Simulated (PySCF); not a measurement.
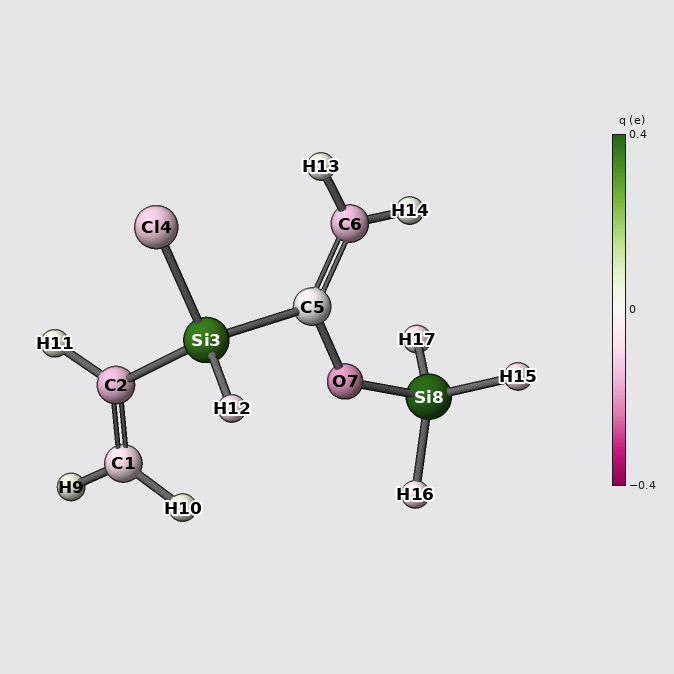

Atoms are coloured by their Hirshfeld charges. The geometry was computed by an optimisation with GFN2-xTB. No frequency run is at hand to confirm it as a minimum. Properties computed with PBE0/pcSseg-1, gas phase (PySCF 2.14.0).

### Which atom carries the highest charge (most positive or least negative)?

Si8 (0.39 e).

### And the lowest?

O7 (−0.19 e).

Give the Hirshfeld charges atom by atom.

```
atom  value (e)
  C1      −0.08
  C2      −0.14
 Si3       0.36
 Cl4      −0.11
  C5      −0.02
  C6      −0.13
  O7      −0.19
 Si8       0.39
  H9       0.05
 H10       0.05
 H11       0.04
 H12      −0.07
 H13       0.04
 H14       0.04
 H15      −0.08
 H16      −0.07
 H17      −0.08
```

The geometry is semi-empirical. Around Si such bond lengths and angles can be off by a tenth of an ångström or more and by several degrees, and values that hang on the shape move with them.

Time and hardware: the PBE0/pcSseg-1 NMR shielding run behind this (17 atoms in its input) took 39 s (wall time) on one thread of Arm Neoverse V1, with a peak memory of 0.92 GiB. The host was shared with other jobs.
